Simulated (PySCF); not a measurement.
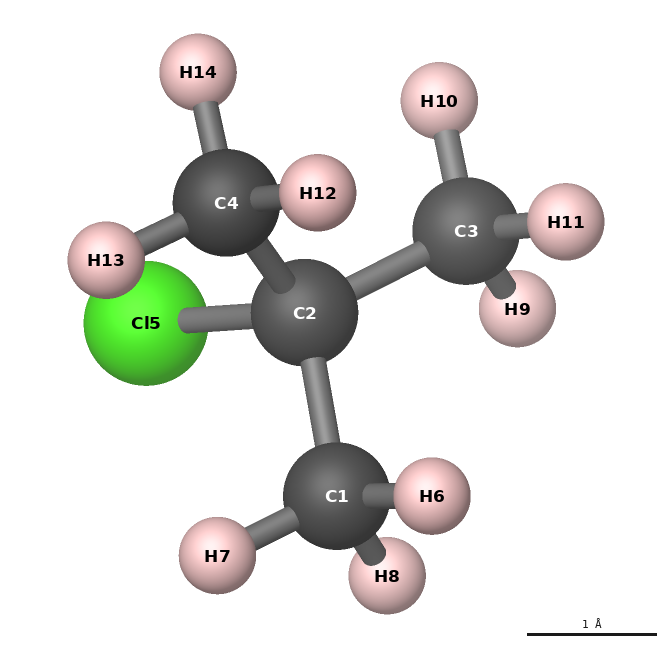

The view is orthographic, and the bar gives the scale. Computed geometry: PBE0-D3(BJ)/def2-SVP optimisation. No frequency run is at hand to confirm it as a minimum.

Reconstruct the coordinates (Å) as seen: x to the right, y up, z towards the viewer, origin at the mean of the atomic positions.

```xyz
14
C4H9Cl
C    0.03  -1.44   0.22
C   -0.22  -0.01  -0.24
C    1.03   0.62  -0.82
C   -0.83   0.84   0.86
Cl  -1.45  -0.10  -1.59
H    0.77  -1.44   1.04
H   -0.90  -1.90   0.59
H    0.42  -2.06  -0.60
H    1.43   0.02  -1.65
H    0.83   1.63  -1.20
H    1.81   0.69  -0.04
H   -0.12   0.92   1.70
H   -1.76   0.39   1.23
H   -1.05   1.85   0.50
```

Run time: the PBE0-D3(BJ)/def2-SVP geometry optimisation behind this (14 atoms in its input) took 27 s (wall time) on one thread (processor not recorded).
